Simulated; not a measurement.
A series of calculations on CH₅AlBrCl

### Relaxation

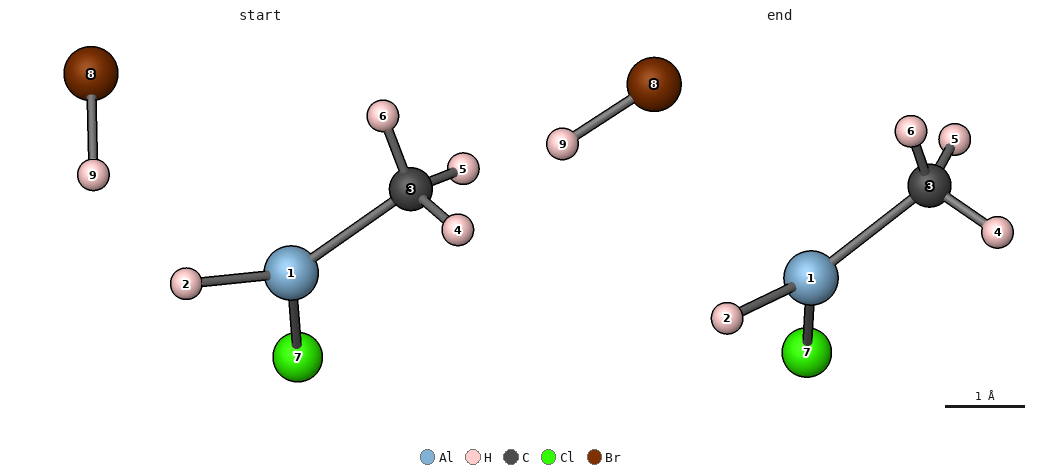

The structure of CH5AlBrCl before (left) and after (right) a relaxation, at one scale.

Style: ball-and-stick. Shown at a tilt.

The run was meant to prepare an end point of a later path (reaction) calculation, from a guessed geometry; whether the relaxed structure still is that end point isn't judged here.

Method: RHF/def2-SVP. Settings: no spin polarisation; force threshold 0.03 eV/Å; at most 50 steps.

Q: What changed between the two?

A: The energy falls by 0.245 eV in 28 accepted moves (29 points after the start). The largest force component goes from 1.9 to 0.024 eV/Å. The line search rejected the trial step at point 6 of the run, counted from 0. The forces were under the threshold at step 22 (counted from 0), but the run went on from there. The largest move after the best rigid fit is that of H9, 0.95 Å. Largest moves by element: H 0.95 Å, Br 0.57 Å, Al 0.20 Å, Cl 0.18 Å, C 0.05 Å. Among the contacts that change: Al1–Br8 3.611 → 3.228 Å, Br8–H9 1.493 → 1.411 Å, Al1–Cl7 2.116 → 2.128 Å, Al1–H2 1.566 → 1.573 Å. Among the angles between lasting bonds that change: Al1–C3–H6 109.8° → 112.0°, Al1–C3–H4 112.4° → 110.2°, C3–Al1–Cl7 120.8° → 118.7°.

Limits of the set-up: Hartree-Fock leaves out electron correlation.

### Relaxation

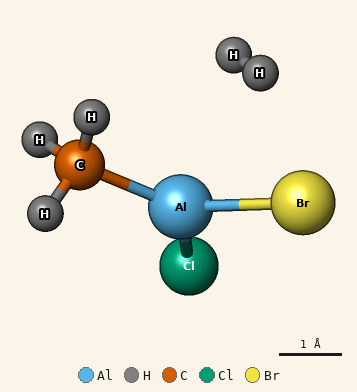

This is the input geometry for a relaxation of CH$_{5}$AlBrCl. The picture is a ball-and-stick view, seen from a free direction.

The run was meant to prepare an end point of a later path (reaction) calculation, from a guessed geometry; whether the relaxed structure still is that end point isn't judged here.

Theory: RHF/def2-SVP.

Input file:
```yaml
crystal:
  periodic: [false, false, false]
  atoms:
    - { symbol: Al, position_ang: [-0.11766, 0.710125, -0.47289] }
    - { symbol: H, position_ang: [0.096952, -0.191389, 2.125444] }
    - { symbol: C, position_ang: [1.647049, 0.080131, -0.976729] }
    - { symbol: H, position_ang: [1.708208, -1.010372, -0.932505] }
    - { symbol: H, position_ang: [1.887951, 0.378692, -2.002358] }
    - { symbol: H, position_ang: [2.415665, 0.500082, -0.324616] }
    - { symbol: Cl, position_ang: [-1.902056, -0.289238, -0.944895] }
    - { symbol: Br, position_ang: [-0.367249, 2.80941, 0.596171] }
    - { symbol: H, position_ang: [0.020641, 0.516658, 2.086279] }
basis:
  gaussian: { orbitals: def2-SVP }
hamiltonian:
  xc: hf
relax:
  f_tol: 0.03
  max_steps: 50
```

Run as
```bash
dft run input.yaml --threads 2 --pin off --max-ram 3072MiB --backend cpu --events-out ev --progress --plain --runs-dir out
```

Predict the outcome.

The energy falls by 17.4 kJ/mol in 19 accepted moves (21 points after the start). Largest force component: 1.6 eV/Å at the start, 0.021 eV/Å at the end. The line search rejected the trial steps at points 16, 17 of the run, counted from 0. The forces were under the threshold at step 5 (counted from 0), but the run went on from there. The largest move after the best rigid fit is that of H9, 0.62 Å. Largest moves by element: H 0.62 Å, Br 0.57 Å, Al 0.22 Å, Cl 0.13 Å, C 0.08 Å. Near-neighbour distances that change, for instance: Al1–Br8 2.369 → 2.260 Å, H2–H9 0.713 → 0.748 Å, Al1–Cl7 2.099 → 2.105 Å. Among the angles between lasting bonds that change: C3–Al1–Cl7 124.1° → 121.4°. The run took 38 s on 2 threads of Arm Neoverse V1 (shared host), peak memory 0.23 GiB.

History of the run:

```csv
step,"E − E(0), kJ/mol","largest force component, eV/Å",note
0,0.00,1.5650,
1,-14.07,0.7207,
2,-16.45,0.2059,
3,-17.01,0.1027,
4,-17.07,0.1080,
5,-17.18,0.0153,
6,-17.20,0.0154,
7,-17.23,0.0892,
8,-17.25,0.0537,
9,-17.27,0.0351,
10,-17.28,0.0678,
11,-17.30,0.0725,
12,-17.30,0.0956,
13,-17.32,0.0808,
14,-17.34,0.0306,
15,-17.36,0.0391,
16,-17.28,0.2460,rejected
17,-17.31,0.0601,rejected
18,-17.37,0.0072,
19,-17.38,0.0789,
20,-17.40,0.0474,
21,-17.41,0.0207,
```

Final geometry:

```xyz
9

Al   -0.1116    0.9010   -0.5874
H    -0.1553   -0.4811    2.2513
C     1.6386    0.1555   -0.9821
H     1.6641   -0.9225   -0.8061
H     1.8877    0.3212   -2.0355
H     2.4229    0.6259   -0.3848
Cl   -1.8667   -0.2345   -0.8334
Br   -0.3687    3.0468    0.0739
H     0.2786    0.0919    2.4579
```

The end point in the same view:

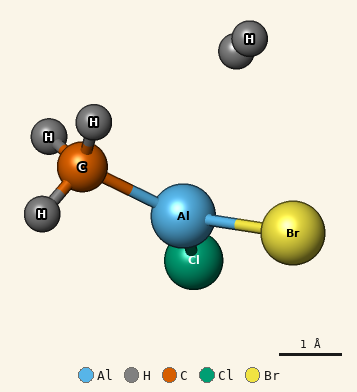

Limits of the set-up: the start holds two separate molecules, 2.6 Å apart at their closest, whose relative position is a soft coordinate and is computed without a dispersion correction; Hartree-Fock leaves out electron correlation.

### Path

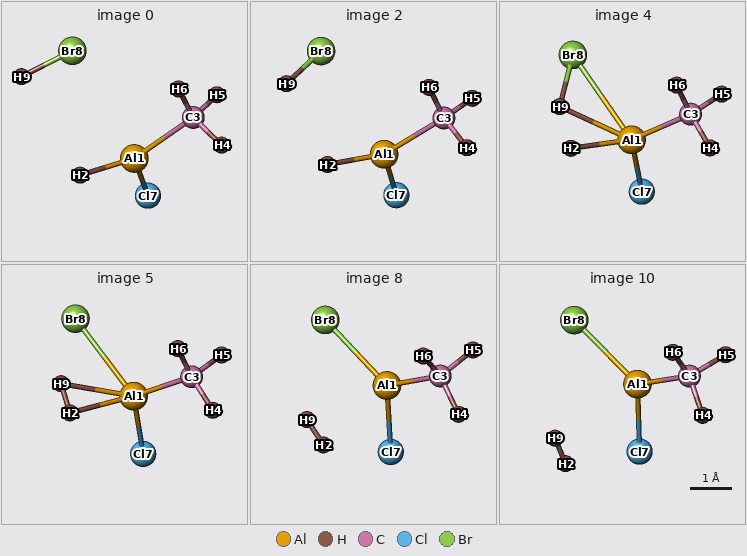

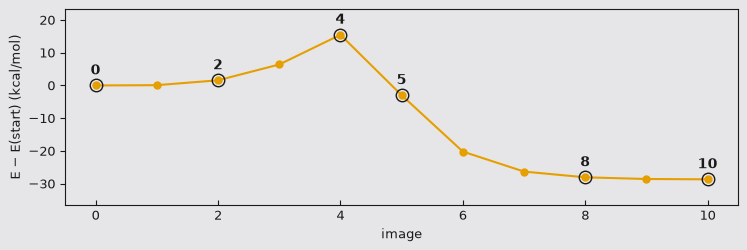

NEB run on CH5AlBrCl, made up at the start of CH₄AlCl and HBr. Images are numbered from 0 (start) to 10 (end). The picture is a ball-and-stick view, seen at a tilt.

Level of theory: RHF/def2-SVP. Settings: 9 movable images; climbing image; force threshold 0.03 eV/Å; iteration limit 60; starting path through a guess of the saddle point.

### Read off the barrier and say what moves.

Forward barrier 15.5 kcal/mol, backward barrier 44.1 kcal/mol, with image 4 at the top; the reaction energy is −28.7 kcal/mol. Breaking: Al1–H2 (1.57 → 1.66 at the top → 3.16 Å), Br8–H9 (1.41 → 1.60 at the top → 3.85 Å). Forming: Al1–Br8 (3.23 → 2.66 at the top → 2.26 Å), H2–H9 (3.36 → 1.20 at the top → 0.75 Å). The band converged in 10 iterations. The largest component of the band force went from 2.9 to 0.029 eV/Å. The climbing image converged on the top of the path. Its vibrational analysis gives one imaginary mode (1265i cm⁻¹), as a transition state must have.

Limits of the set-up: the start holds two separate molecules, 3.2 Å apart at their closest, whose relative position is a soft coordinate and is computed without a dispersion correction; Hartree-Fock leaves out electron correlation.
